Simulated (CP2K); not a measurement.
**C3H9NSi (SMILES C=C([SiH3])NC): PM3**

What is the vertical electron affinity of C3H9NSi at PM3? 

Program for the calculation: CP2K 2026.2.

1 further run of the same task is left out (set aside as unsound or not needed).

## (1) The molecule

C3H9NSi: 14 atoms, total charge 0, spin state singlet. SMILES: `C=C([SiH3])NC`. Geometry: a rough force-field guess. This is one conformer, not always the lowest.

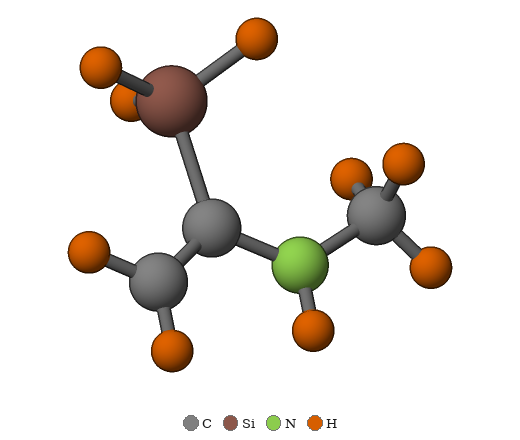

Viewed from a chosen angle; carbon grey, silicon brown, nitrogen green, hydrogen orange.

## (2) Energy and gradient at PM3

Contents of molecule.pdb:

```
HETATM    1 C    MOL A   1      -0.373   0.440   1.937  1.00  0.00           C
HETATM    2 C    MOL A   1      -0.231   0.170   0.628  1.00  0.00           C
HETATM    3 Si   MOL A   1      -0.808   1.436  -0.714  1.00  0.00          SI
HETATM    4 N    MOL A   1       0.413  -1.039   0.271  1.00  0.00           N
HETATM    5 C    MOL A   1       0.893  -1.438  -1.028  1.00  0.00           C
HETATM    6 H    MOL A   1      -0.141  -0.186   2.717  1.00  0.00           H
HETATM    7 H    MOL A   1      -0.840   1.426   2.246  1.00  0.00           H
HETATM    8 H    MOL A   1      -2.058   1.057  -1.261  1.00  0.00           H
HETATM    9 H    MOL A   1      -0.874   2.807  -0.055  1.00  0.00           H
HETATM   10 H    MOL A   1       0.228   1.463  -1.779  1.00  0.00           H
HETATM   11 H    MOL A   1       0.709  -1.572   1.082  1.00  0.00           H
HETATM   12 H    MOL A   1       1.264  -2.458  -0.944  1.00  0.00           H
HETATM   13 H    MOL A   1       1.693  -0.769  -1.288  1.00  0.00           H
HETATM   14 H    MOL A   1       0.111  -1.367  -1.783  1.00  0.00           H
END
```

Contents of gas.inp:

```
&GLOBAL
   PROJECT gas
   RUN_TYPE ENERGY_FORCE
   PRINT_LEVEL MEDIUM
&END GLOBAL
&FORCE_EVAL
   METHOD QUICKSTEP
   &DFT
      CHARGE 0
      MULTIPLICITY 1
      &QS
         METHOD PM3
         EPS_DEFAULT 1.0E-10
         &SE
            &COULOMB
               CUTOFF [angstrom] 50
               RC_RANGE [angstrom] 0
            &END COULOMB
            &EXCHANGE
               CUTOFF [angstrom] 50
               RC_RANGE [angstrom] 0
            &END EXCHANGE
         &END SE
      &END QS
      # cluster boundary conditions
      &POISSON
         PERIODIC NONE
         POISSON_SOLVER ANALYTIC
      &END POISSON
      &SCF
         SCF_GUESS ATOMIC
         EPS_SCF 1.0E-06
         MAX_SCF 50
         &OT ON
            MINIMIZER DIIS
            PRECONDITIONER FULL_ALL
         &END OT
         &OUTER_SCF
            EPS_SCF 1.0E-06
            MAX_SCF 5
         &END OUTER_SCF
      &END SCF
      # extra output
      &PRINT
         &MOMENTS
            PERIODIC F
            REFERENCE COM
            MAX_MOMENT 1
         &END MOMENTS
         &MO_CUBES
            NLUMO 1
            NHOMO -1
            WRITE_CUBE F
         &END MO_CUBES
         &HIRSHFELD OFF
         &END HIRSHFELD
      &END PRINT
   &END DFT
   # structure
   &SUBSYS
      # vacuum box
      &CELL
         ABC [angstrom] 15.8 17.3 16.5
         PERIODIC NONE
      &END CELL
      &TOPOLOGY
         COORD_FILE_NAME molecule.pdb
         COORD_FILE_FORMAT PDB
         CONN_FILE_FORMAT OFF
         &CENTER_COORDINATES
         &END CENTER_COORDINATES
      &END TOPOLOGY
   &END SUBSYS
   # extra output
   &PRINT
      &FORCES ON
      &END FORCES
   &END PRINT
&END FORCE_EVAL
```

Started as:

```bash
OMP_NUM_THREADS=1 cp2k.psmp -i gas.inp -o gas.out
```

What it wrote (excerpt; [...] marks lines left out):

```text
CP2K| version string:                                       CP2K version 2026.2
[...]
 GLOBAL| Method name                                                        CP2K
[...]
 GLOBAL| Run type                                                   ENERGY_FORCE
[...]
                             - Atoms:                                         14
[...]
                             - Spherical basis functions:                     29
[...]
 Number of electrons:                                                         30
[...]
     1 OT DIIS     0.15E+00    0.0     0.34983353       -19.8782379398 -1.99E+01
[...]
    10 OT DIIS     0.15E+00    0.0     0.00000038       -26.7411636182 -1.46E-10
  *** SCF run converged in    10 steps ***
  Core-core repulsion energy [eV]:                           2134.29401588693008
  Core Hamiltonian energy [eV]:                             -1078.36413076589815
  Two-electron integral energy [eV]:                        -3567.18790621404878
  Electronic energy [eV]:                                   -2861.95808387292254
  Total energy [eV]:                                         -727.66406798599235
  Atomic reference energy [eV]:                               728.91768875659022
  Heat of formation [kcal/mol]:                                28.90918403390308
[...]
 SE_DIPOLE| Moment [Debye]         -0.45973290       0.41244199       1.07495489
 SE_DIPOLE| Derivative [a.u.]       0.00000000       0.00000000       0.00000000
 *** WARNING in qs_scf_post_se.F:140 :: Printing of MO cube files not ***
 *** implemented for Semi-Empirical method.                           ***
 ENERGY| Total FORCE_EVAL ( QS ) energy [hartree]            -26.741163618222437
 FORCES| Atomic forces [hartree/bohr]
 FORCES|   Atom     x               y               z               |f|
 FORCES|      1 -2.96668318E-02  5.53650750E-02 -3.55438893E-02   7.21718817E-02
 FORCES|      2  7.04639290E-03  9.44215381E-03 -1.42798941E-02   1.85127334E-02
 FORCES|      3  2.46868902E-02 -7.24978096E-03  2.87980709E-02   3.86177519E-02
 FORCES|      4 -1.98180066E-02 -5.42491916E-03  3.47925180E-02   4.04067128E-02
 FORCES|      5 -2.02816075E-03  4.01182673E-03  3.18156348E-03   5.50731659E-03
 FORCES|      6  1.29223967E-02 -2.62214677E-02  3.40090815E-02   4.48460849E-02
 FORCES|      7  1.00257510E-02 -2.38528637E-02 -6.06916549E-03   2.65764851E-02
 FORCES|      8 -1.55187718E-02 -4.20041917E-03 -6.05882901E-03   1.71809548E-02
 FORCES|      9 -1.04122564E-03 -6.86821070E-03 -3.54120678E-03   7.79721838E-03
 FORCES|     10  7.71551735E-04  1.13641473E-03 -2.73488358E-03   3.06044420E-03
 FORCES|     11  1.71033339E-03  2.79145419E-03 -1.38434972E-02   1.42253250E-02
 FORCES|     12  1.14576510E-03 -4.91615532E-03 -3.65537875E-03   6.23242766E-03
 FORCES|     13  1.42373026E-02  6.96746882E-03 -1.09340210E-02   1.92561476E-02
[...]
```

Wall time 0.79 s (1 thread of Arm Neoverse V1, shared host).

## (3) The doublet anion at the same level

molecule.pdb is that of step 2.

Contents of run.inp:

```
&GLOBAL
   PROJECT_NAME run
   RUN_TYPE ENERGY_FORCE
   PRINT_LEVEL MEDIUM
&END GLOBAL

&FORCE_EVAL
   METHOD Quickstep
   &DFT
      CHARGE -1
      MULTIPLICITY 2
      LSD T
      &QS
         METHOD PM3
         EPS_DEFAULT 1.0E-10
         &SE
            &COULOMB
               CUTOFF [angstrom] 50
               RC_RANGE [angstrom] 0
            &END COULOMB
            &EXCHANGE
               CUTOFF [angstrom] 50
               RC_RANGE [angstrom] 0
            &END EXCHANGE
         &END SE
      &END QS
      &POISSON
         PERIODIC NONE
         POISSON_SOLVER ANALYTIC
      &END POISSON
      &SCF
         SCF_GUESS ATOMIC
         EPS_SCF 1.0E-06
         MAX_SCF 150
         &DIAGONALIZATION
            ALGORITHM STANDARD
         &END DIAGONALIZATION
         &MIXING
            METHOD DIRECT_P_MIXING
            ALPHA 0.4
         &END MIXING
      &END SCF
      &PRINT
         &MOMENTS
            PERIODIC F
            REFERENCE COM
            MAX_MOMENT 1
         &END MOMENTS
         &MO ON
            ENERGIES T
            OCCUPATION_NUMBERS T
            NDIGITS 6
            &EACH
               QS_SCF 0
            &END EACH
            ADD_LAST NUMERIC
         &END MO
         &HIRSHFELD OFF
         &END HIRSHFELD
      &END PRINT
   &END DFT
   &SUBSYS
      &CELL
         ABC 15.8 17.3 16.5
         PERIODIC NONE
      &END CELL
      &TOPOLOGY
         COORD_FILE_NAME molecule.pdb
         COORD_FILE_FORMAT PDB
         CONN_FILE_FORMAT OFF
         &CENTER_COORDINATES
         &END CENTER_COORDINATES
      &END TOPOLOGY
   &END SUBSYS
   &PRINT
      &FORCES ON
      &END FORCES
   &END PRINT
&END FORCE_EVAL
```

Started as:

```bash
OMP_NUM_THREADS=1 cp2k.psmp -i run.inp -o run.out
```

What it wrote (excerpt; [...] marks lines left out):

```text
CP2K| version string:                                       CP2K version 2026.2
[...]
 GLOBAL| Method name                                                        CP2K
[...]
 GLOBAL| Run type                                                   ENERGY_FORCE
[...]
                             - Atoms:                                         14
[...]
                             - Spherical basis functions:                     29
[...]
 Number of electrons:                                                         16
[...]
     1 P_Mix/Diag. 0.40E+00    0.0     0.46661380       -18.7829038780 -1.88E+01
[...]
    41 DIIS/Diag.  0.35E-06    0.0     0.00000053       -26.7366534116 -3.74E-12
  *** SCF run converged in    41 steps ***
  Core-core repulsion energy [eV]:                           2134.29401588693008
  Core Hamiltonian energy [eV]:                             -1097.96414791813527
  Two-electron integral energy [eV]:                        -3527.74241398439381
  Electronic energy [eV]:                                   -2861.83535491033217
  Total energy [eV]:                                         -727.54133902340197
  Atomic reference energy [eV]:                               728.91768875659022
  Heat of formation [kcal/mol]:                                31.73938137031379
[...]
 SE_DIPOLE| Moment [Debye]         -2.37245070       3.83799068       0.34015429
 SE_DIPOLE| Derivative [a.u.]       0.00000000       0.00000000       0.00000000
 ENERGY| Total FORCE_EVAL ( QS ) energy [hartree]            -26.736653411626236
[...]
```

It took 0.36 s on 1 thread of Arm Neoverse V1, shared host.

## (4) Summary of results

Level: PM3.

```
                                                  quantity          value
                             singlet C3H9NSi: total energy   -26.74116 Eh
                            singlet C3H9NSi: dipole moment         1.24 D
singlet C3H9NSi: heat of formation at this unrelaxed shape  28.9 kcal/mol
                 singlet C3H9NSi: largest force on an atom     3.711 eV/Å
                               doublet anion: total energy   -26.73665 Eh
         doublet anion: HOMO energy (highest over α and β)       -0.20 eV
  doublet anion: heat of formation at this unrelaxed shape  31.7 kcal/mol
                   doublet anion: largest force on an atom     3.356 eV/Å
         vertical electron affinity (to the doublet anion)      -0.123 eV
```

In words: The anion lies 0.12 eV (2.8 kcal/mol) above the neutral: the electron isn't bound at this level. The largest force (singlet C3H9NSi) is 3.71 eV/Å: the shape isn't a stationary point for this species at this level.
